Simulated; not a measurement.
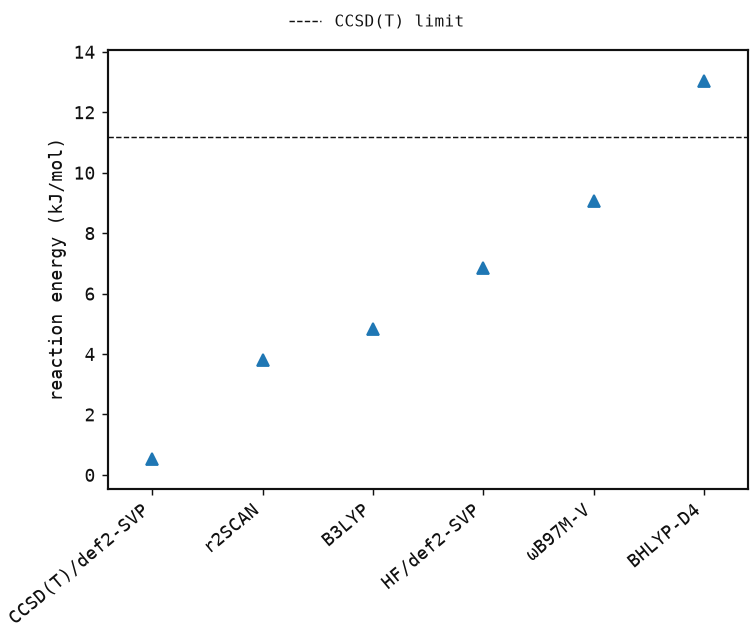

Electronic reaction energy of CH₆OSi₂ ([SiH3][SiH]1CO1) + BH₃ (B) → CH₅BOSi (B[SiH]1CO1) + SiH₄ ([SiH4]) (SMILES in brackets) at several levels (functionals in def2-TZVPP unless a basis is named), isolated molecules at PBE0-D4 triple-zeta geometries, minima by their frequencies, no zero-point or thermal terms. The line is frozen-core CCSD(T) at the basis limit (MP2 extrapolated from triple and quadruple zeta, plus CCSD(T) less MP2 in a smaller set). No dispersion term is added to r2SCAN and B3LYP. The distance of CCSD(T)/def2-SVP and HF/def2-SVP to the limit includes basis error.

### What range do the values span, the line included?

From 0.5 kJ/mol (CCSD(T)/def2-SVP) to 13.0 kJ/mol (BHLYP-D4).

### Give the values.

| level | kJ/mol | less CCSD(T) limit |
| --- | --- | --- |
| CCSD(T)/def2-SVP | 0.5 | −10.6 |
| r2SCAN | 3.8 | −7.4 |
| B3LYP | 4.8 | −6.4 |
| HF/def2-SVP | 6.9 | −4.3 |
| ωB97M-V | 9.1 | −2.1 |
| BHLYP-D4 | 13.0 | 1.9 |
| CCSD(T) limit | 11.2 | 0.0 |
